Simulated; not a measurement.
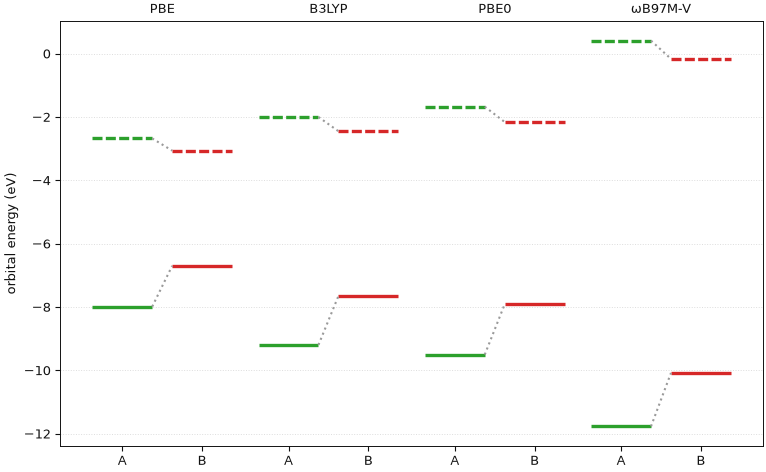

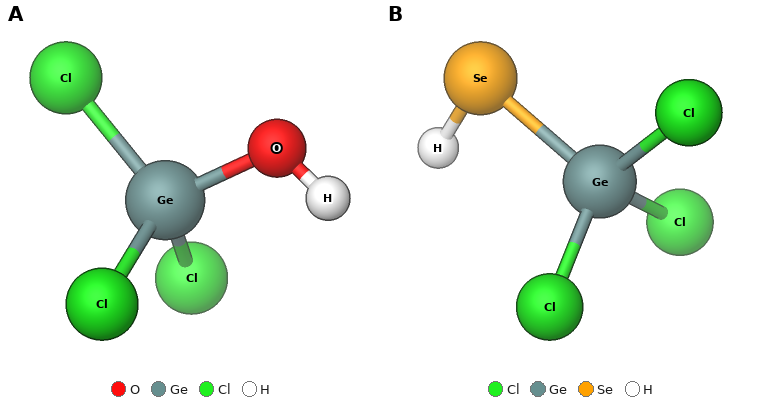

One change: A, GeHOCl₃ (SMILES [OH][Ge]([Cl])([Cl])[Cl]), becomes B, GeHSeCl₃ (SMILES [Cl][Ge]([Cl])([Cl])[SeH]). OH on Ge is replaced by SeH. HOMO (solid) and LUMO (dashed) computed in def2-TZVPP at PBE0-D4/def2-TZVP geometries, both minima by their frequencies, gas phase. Empty levels above zero depend strongly on the basis.

Q: What does the change do to HOMO and LUMO?

A: PBE: the HOMO rises by 1.29 eV, the LUMO falls by 0.39 eV, and the separation goes from 5.31 to 3.64 eV. B3LYP: the HOMO rises by 1.55 eV, the LUMO falls by 0.45 eV, and the separation goes from 7.19 to 5.20 eV. PBE0: the HOMO rises by 1.59 eV, the LUMO falls by 0.49 eV, and the separation goes from 7.83 to 5.75 eV. ωB97M-V: the HOMO rises by 1.69 eV, the LUMO falls by 0.58 eV, and the separation goes from 12.18 to 9.91 eV.

Q: Do the functionals agree on the effect?

A: They agree on the direction for both levels; the HOMO shift lies between 1.29 and 1.69 eV and the LUMO shift between −0.58 and −0.39 eV, while the separations themselves differ by up to 6.9 eV between functionals.
